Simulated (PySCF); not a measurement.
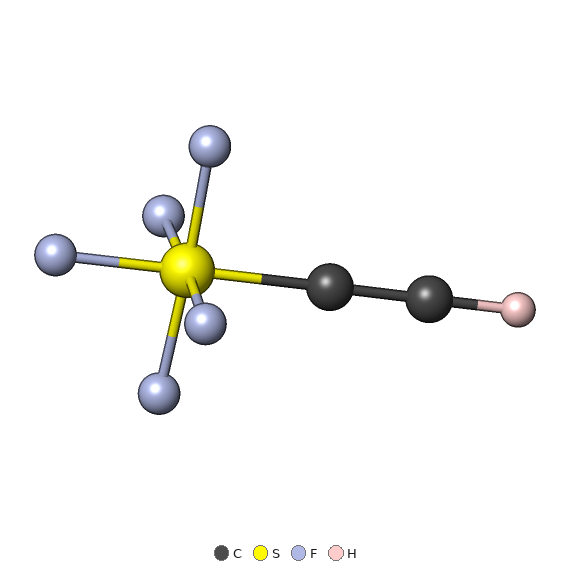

Figure drawn from computed geometries.

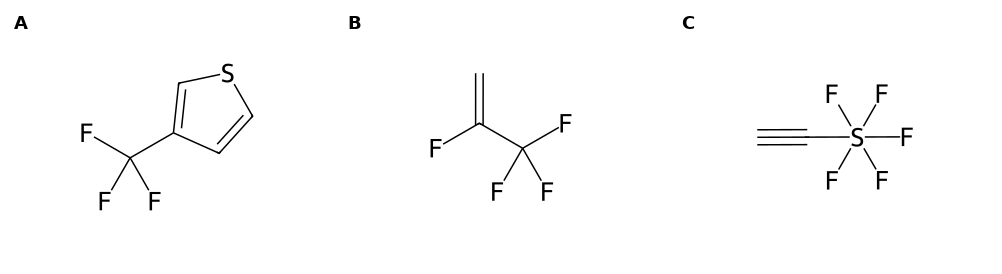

### Which structural formula matches the 3D model?

C, `C#CS(F)(F)(F)(F)F`.

Cost: 3 timed runs behind this (inputs of 9 to 12 atoms) needed 42 to 71 s of wall time each, on one thread (processor not recorded).
